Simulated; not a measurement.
**CH2 (SMILES [CH2]) at UB3LYP/cc-pVDZ**

What is the electronic atomisation energy of CH2 at UB3LYP/cc-pVDZ? 

The results are computed with an electronic-structure code.

61 further runs of the same task are left out: 2 that didn't finish, 59 set aside as unsound or not needed.

## 1. The structure to begin with

The species is CH2 (3 atoms), meant as a triplet with charge 0. As SMILES, `[CH2]`. The coordinates come from a GFN2-xTB relaxation.

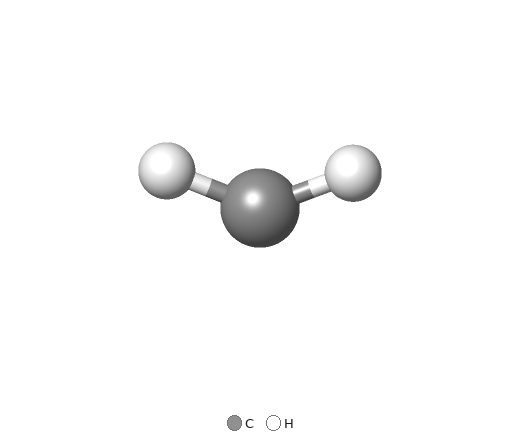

Viewed from a chosen angle; carbon grey, hydrogen white.

## 2. A single-point energy at UB3LYP/cc-pVDZ

File run.yaml:

```yaml
crystal:
  periodic: [false, false, false]
  atoms:
    - {symbol: C, position_ang: [0.161210, -0.206190, 0.067950]}
    - {symbol: H, position_ang: [0.548430, 0.731710, 0.380840]}
    - {symbol: H, position_ang: [-0.709640, -0.525520, -0.448790]}
basis:
  gaussian: {orbitals: cc-pVDZ}
magnetization: {spin_polarized: true, initial_magnetization: 2}
hamiltonian: {xc: {name: B3LYP}}
accuracy: high
```

Command:

```console
$ dft run run.yaml --threads 1 --pin off --max-ram 2610MiB --events-out events.jsonl --progress --plain --runs-dir runs
```

Standard output:

```text
Warning: RAYON_NUM_THREADS=1 ignored (pool sized by the plan → 1); use --threads N
Functional definition: B3LYP
  name "B3LYP"
  parameter a0 = 0.2
  parameter ax = 0.72
  parameter ac = 0.81
  exchange = (1 - a0 - ax)*slater_x + ax*b88_x + a0*exact_x
  correlation = (1 - ac)*vwn_rpa_c + ac*lyp_c
459 factors; integrals over basis functions are off by at most 2.7e-9 eV
mean field evaluation 1: about -1064.2370 eV, gradient 1.4e1 eV
mean field evaluation 2: about -1064.6621 eV, gradient 1.1e1 eV
mean field evaluation 4: about -1065.3909 eV, gradient 1.4e-1 eV
mean field evaluation 8: about -1065.3895 eV, gradient 5.8e-4 eV
mean field evaluation 16: about -1065.3895 eV, gradient 1.2e-8 eV
mean field -1065.38951111 eV, -39.1523423865 hartree, gradient 1.2e-8 eV, S^2 2.005267; 0 other end points of the search recorded, 0 dependent functions left out
reference -1065.38953461 eV, -39.1523432501 hartree; 5, 3 occupied and 19, 21 virtual orbitals, 459 factors
Total energy: -1065.38953461 eV, -39.1523432501 hartree
```

Wall time 0.69 s (1 thread of Arm Neoverse V2, shared host).

## 3. The C atom

File molecule.yaml:

```yaml
crystal:
  periodic: [false, false, false]
  atoms:
    - {symbol: C, position_ang: [0.000000, 0.000000, 0.000000]}
basis:
  gaussian:
    orbitals: cc-pVDZ
magnetization:
  spin_polarized: true
  initial_magnetization: 2
hamiltonian:
  xc: {name: B3LYP}
accuracy: high
```

Run the same way, it converges to -37.85197 Eh (log not shown).

## 4. The H atom at the same level

File job.yaml:

```yaml
crystal:
  periodic: [false, false, false]
  atoms:
    - symbol: H
      position_ang: [0.000000, 0.000000, 0.000000]
basis:
  gaussian: {orbitals: cc-pVDZ}
magnetization: {spin_polarized: true, initial_magnetization: 1}
hamiltonian: {xc: {name: B3LYP}}
accuracy: high
```

Command:

```console
$ dft run job.yaml --threads 1 --pin off --max-ram 2610MiB --events-out events.jsonl --progress --plain --runs-dir runs
```

Standard output, shortened:

```text
Warning: RAYON_NUM_THREADS=1 ignored (pool sized by the plan → 1); use --threads N
[... 7 set-up lines as earlier in the session ...]
15 factors; integrals over basis functions are off by at most 4.6e-8 eV
mean field evaluation 1: about -13.6397 eV, gradient 1.5e-1 eV
mean field evaluation 2: about -13.6396 eV, gradient 1.5e-1 eV
mean field evaluation 4: about -13.6399 eV, gradient 3.7e-3 eV
mean field evaluation 8: about -13.6399 eV, gradient 7.1e-10 eV
mean field -13.63990421 eV, -0.5012572344 hartree, gradient 7.1e-10 eV, S^2 0.750000; 0 other end points of the search recorded, 0 dependent functions left out
reference -13.63992333 eV, -0.5012579369 hartree; 1, 0 occupied and 4, 5 virtual orbitals, 15 factors
Total energy: -13.63992333 eV, -0.5012579369 hartree
```

It took 0.14 s on 1 thread of Arm Neoverse V2, shared host.

## 5. What came out

Level: UB3LYP/cc-pVDZ.

| quantity | value |
| --- | --- |
| molecule: total energy | -39.15234 Eh |
| molecule: ⟨S²⟩ | 2.005 |
| C atom: total energy | -37.85197 Eh |
| C atom: ⟨S²⟩ | 2.002 |
| H atom: total energy | -0.50126 Eh |
| H atom: ⟨S²⟩ | 0.750 |
| electronic atomisation energy | 8.105 eV |

In words: Taking the molecule apart into free atoms costs 8.10 eV (782 kJ/mol), before zero-point energy and without spin-orbit coupling.
